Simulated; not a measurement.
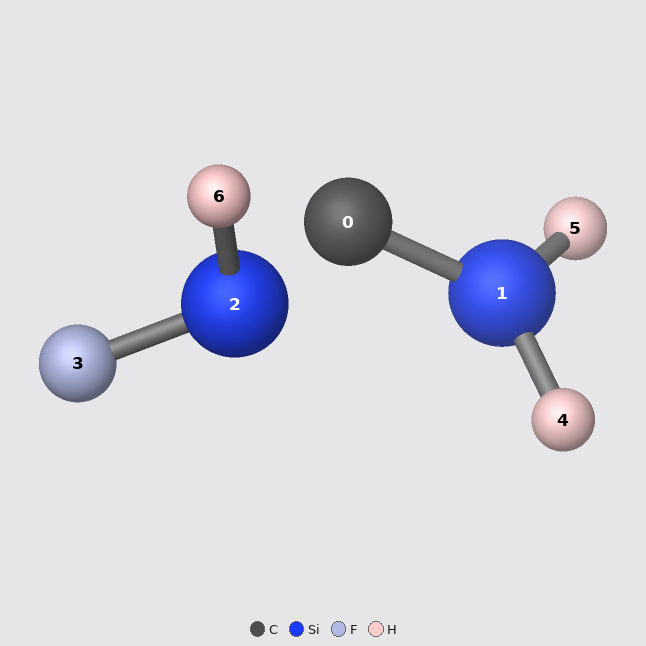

Starting geometry of the run. Atoms are numbered from 0, in the order of the input.

Input file:

```yaml
crystal:
  periodic: [false, false, false]
  atoms:
    - {symbol: C, position_ang: [-0.521037, 0.108865, 0.680577]}
    - {symbol: Si, position_ang: [-1.035439, 1.507808, -0.167186]}
    - {symbol: Si, position_ang: [1.086234, -1.307752, -0.083746]}
    - {symbol: F, position_ang: [0.659353, -2.825784, -0.363987]}
    - {symbol: H, position_ang: [-0.629140, 1.821752, -1.491105]}
    - {symbol: H, position_ang: [-1.944294, 2.426479, 0.421394]}
    - {symbol: H, position_ang: [2.266328, -1.440667, 0.829477]}
basis:
  gaussian: {orbitals: def2-SVP}
hamiltonian: {xc: pbe, dispersion: d4}
relax: {f_tol: 0.03, max_steps: 250}
```

Command:

```sh
dft run in.yaml --threads 2 --pin off --events-out ev --progress --plain --max-ram 4352MiB
```

What the program printed (its end):

```
mean field -19536.13085973 eV, -717.9395670301 hartree, gradient 1.2e-5 eV, S^2 0.000000; 1 other end points of the search recorded, 0 dependent functions left out
the calculation of the forces begins
reference -19536.13089305 eV, -717.9395682546 hartree; 23, 23 occupied and 56, 56 virtual orbitals, 872 factors
Total energy: -19536.29331465 eV, -717.9455371380 hartree
Atom 0 at    -0.028727     0.061719    -0.019673 Å, force     0.000268     0.000295    -0.000823 eV/Å
Atom 1 at    -0.935311     1.461209    -0.311533 Å, force    -0.003388     0.009248    -0.002450 eV/Å
Atom 2 at     0.898461    -1.308895     0.267296 Å, force    -0.001626    -0.014732     0.004104 eV/Å
Atom 3 at     0.463660    -2.834545    -0.128694 Å, force     0.001951    -0.002991     0.002121 eV/Å
Atom 4 at    -0.830218     2.282599    -1.563078 Å, force     0.002690     0.005903    -0.004277 eV/Å
Atom 5 at    -1.918027     2.042103     0.662579 Å, force    -0.005323    -0.000569     0.003826 eV/Å
Atom 6 at     2.232166    -1.413488     0.918527 Å, force     0.005428     0.002846    -0.002500 eV/Å
Dipole moment:     0.069553     0.256509     0.060569 e Å
```

The run behind this (7 atoms in its input) needed 8.5 s (wall time) on 2 threads of Intel Xeon Platinum 8488C. The host was shared with other jobs. The program was a development build.
